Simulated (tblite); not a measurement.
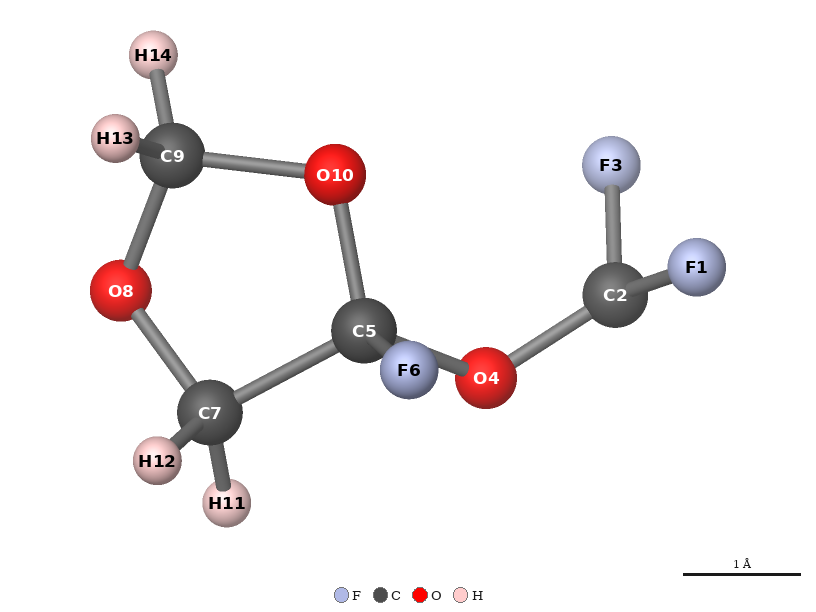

Orthographic view with a scale bar. Charge 0, doublet. The geometry was computed by an optimisation with GFN2-xTB. A GFN2-xTB frequency run at this geometry shows a minimum.

Give an XYZ file in the frame of the picture: x to the right, y up, z towards the viewer, origin at the mean of the atomic positions.

```xyz
14
C4H4F3O3
F    3.11   0.16   0.48
C    2.41  -0.08  -0.63
F    2.38   1.03  -1.37
O    1.30  -0.79  -0.54
C    0.26  -0.39   0.33
F    0.65  -0.72   1.60
C   -1.06  -1.09  -0.05
O   -1.83  -0.04  -0.59
C   -1.38   1.11   0.04
O    0.01   0.95   0.25
H   -0.92  -1.86  -0.80
H   -1.51  -1.50   0.87
H   -1.87   1.26   1.02
H   -1.55   1.98  -0.61
```

The GFN2-xTB harmonic vibrations run behind this (14 atoms in its input) took 1.4 s (wall time) on one thread of AMD EPYC, with a peak memory of 0.18 GiB. The host was shared, so the time is rough.
